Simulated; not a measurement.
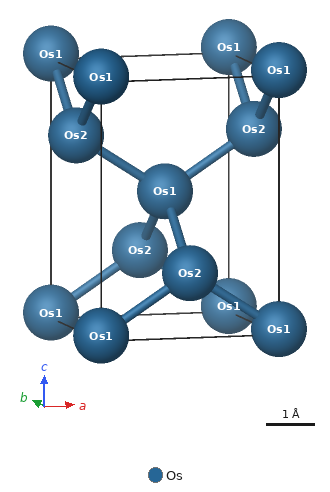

The structure (ball-and-stick view of the cell 2 times as large as that of the calculation, set on its symmetry axes, seen slightly off an axis; atoms are numbered from 1 in the order of the input). An atom can appear more than once, as a periodic image. Near neighbours in the periodic cell (some may lie outside the picture): Os has 4 Os at 2.34 to 2.48 Å.

## Run report: Os, single-point calculation

Os (2 atoms in the cell), set up with DFT, PBE, all-electron PAW with datasets made for the crystal, scalar-relativistic.

It belongs to a series of runs on one base structure; here: atom 1 (Os) moved by [0.0, 0.0, 0.12] Å, crystal datasets.

## Input file
```yaml
crystal:
  lattice:
    - [0.0, 2.7784377328, 2.7784377328]
    - [2.7784377328, 0.0, 2.7784377328]
    - [2.7784377328, 2.7784377328, 0.0]
  atoms:
    - { symbol: Os, position: [0.0215948694, 0.0215948694, -0.0215948694] }
    - { symbol: Os, position: [0.25, 0.25, 0.25] }
kpoints:
  mp_grid: { grid: [10, 10, 10] }
scf:
  occupations: { method: fermi_dirac, width: 0.08 }
hamiltonian:
  xc: pbe
  pseudopotentials: { kind: all_electron, datasets: crystal }
output:
  forces: true
  stress: true
  eigenvalues: true
  efg: { contact_densities: true }
```

Hardware: 1 thread of AMD EPYC (Zen 5), 16 GiB of memory available, shared host.

Run as:
```bash
dft run input.yaml --threads 1 --pin off --max-ram 2048MiB --backend cpu --events-out ev --progress --plain --runs-dir out
```

## The program's output
```
hamiltonian.pseudopotentials.datasets: crystal makes datasets for this crystal and solves the spheres of its atoms anew in each pass: cutoff 620.0 eV, the density's 2480.0 eV; recipe e81f21a57374.33, for an error of 0.50 meV an atom under PBE, 1.0 meV for the cell; an energy difference from a run of another recipe may be off by several times the error for the cell, under r2SCAN by more, where some 0.1 meV an atom stays at smaller errors; Os in spheres of 1.169 Å, 30 of its electrons in bands
Os: output.efg is read without spin–orbit coupling, which moves field gradients at and beside such atoms by some per cent and up to a factor of two; PAW files take it under magnetization.noncollinear and magnetization.spin_orbit
Engine: dft, x86_64-unknown-linux-gnu
Pseudopotentials: kind: all_electron
Pseudopotential: Os, paw, valence charge 30, recommended cutoff 620 eV (normal), crystal/all_electron/pbe/scalar/gaussian/Os, Koelling and Harmon's equation, gaussian nucleus
Functional definition: PBE
  parameter kappa = 0.804
  parameter beta = 0.06672455060314922
  exchange = pbe_x(kappa = kappa, mu = beta*pi^2/3)
  correlation = pbe_c(beta = beta)
Error: memory limit exceeded: the `scf loop` phase needs 2.09 GiB against the run's memory maximum of 2.00 GiB; largest carriers: site augmentations 1.51 GiB, unmodelled-tail allowance 0.28 GiB, wavefunctions 0.14 GiB, ion tables 0.10 GiB, density mixer 0.02 GiB; this run sums exchange and correlation above basis.xc_grid: 1 (its plan line states the level, which a resume's fixed deck keeps): xc box scratch, where this phase holds it, is freed by typing basis.xc_grid: 1 where that is served, the dense box, on which forces and the stress change with where the atoms sit on the grid; above 1 it holds sets of fields, each of the dense FFT grid's size, one where xc_sum_sets_ram_shed is told, and more where that grid is small for the threads, which a lower --threads can ease, or where more sets divide its points along the first axis more evenly among the threads; basis.xc_grid: 2 can take less where it holds more than four sets; beside a kernel that the sum folds it holds no such fields, which stand under nonlocal-correlation fold; on files that bring a core charge a lower level frees more under converged xc re-evaluation or converged xc re-evaluation excess, where this phase holds it, and far more under ion tables or, behind the SCF, source scf tables, which hold that charge on the exchange–correlation grid, the cube of the level in points for each point of the dense grid (where the key is left out runs that use forces, runs that use the stress, dielectric runs by a finite field, finite-displacement phonons, runs of phonons.displacement_patterns under a GGA or a meta-GGA, phonons by method: dfpt, dielectric runs by the response, runs on support functions, runs on PAW files under a meta-GGA or a hybrid on one, runs at kind: all_electron or under a hybrid on a GGA, runs under a text's formulas of a gradient, and runs on PAW files that evaluate rPW86 or Becke's exchange or LYP's correlation can take a finer level, which can go by the root key accuracy; a number is taken as typed; a frozen pass over a finer state takes that state's level too); a lower level also moves a phonon response's frequencies, a U that a linear-response series measures and a field's Born charges, by the response (dielectric, § Limitations, in the input reference) or by a finite field; with basis.ecutrho_ratio left out a phonons.method: dfpt run under a GGA can take a denser grid at level 1, and more memory; under checkpoint.post_process_only, output.atomic_orbital_hamiltonian's pass stands at its saved state's level: that level is lowered only in the run that saves the state, and a lower --threads takes less chiefly on a dense grid that is small for the threads; wavefunction blocks cannot be spilled: a run that solves its atoms' spheres anew in each pass reads every wavefunction block at once
with nothing else changed it takes a maximum of at least 2.10 GiB, with nothing to spare, and 2.31 GiB leaves up to a tenth: --max-ram 2.31GiB where that set the maximum, else more of the term that did, and with no share typed, where 2.31 GiB is over 0.88 of the host's memory or its container's limit, a share of 0.88 or more that holds the maximum too (--max-ram-frac F), where one does; The budget is ten elevenths of this run's memory maximum, which was set by `override`, `--max-ram`. Only more of that lifts it, as far as the next of its terms, where there is one: `probe`, the memory found free on the host or within its container's limit (plus what this process already holds); `hard-limit-fraction`, `--max-ram-frac`'s share of the host's memory or its container's limit, at most the whole. Or run on fewer --threads (every phase holds memory for each worker), or reduce the deck (k-points, bands, cutoff, basis.xc_grid; a resume cannot: its deck is fixed); --dry-run prints the memory plan (there is none under scf.eigensolver.kind: dense, nor of a phonons: deck that is refused for the q-mesh of its integrals; under relax.cell it leaves out what runs after the relaxation; the manual's page Python interface lists what else it leaves out, under The engine at run.memory_plan())
```

## Outcome

| quantity | value |
| --- | --- |
| outcome | refused by the program |
| space group (tolerance 0.01 Å) | Imma (74) |

The program refused the input: “memory limit exceeded: the `scf loop` phase needs 2.09 GiB against the run's memory maximum of 2.00 GiB; largest carriers: site augmentations 1.51 GiB, unmodelled-tail allowance 0.28 GiB, wavefunctions 0.14 GiB, ion tables 0.10 GiB, density mixer 0.02 GiB …”

The run behind this (2 atoms in its input) lasted 0.42 s of wall time on one thread of AMD EPYC 9R45 (Zen 5). The machine was shared, so the time is rough. The program was a development build.
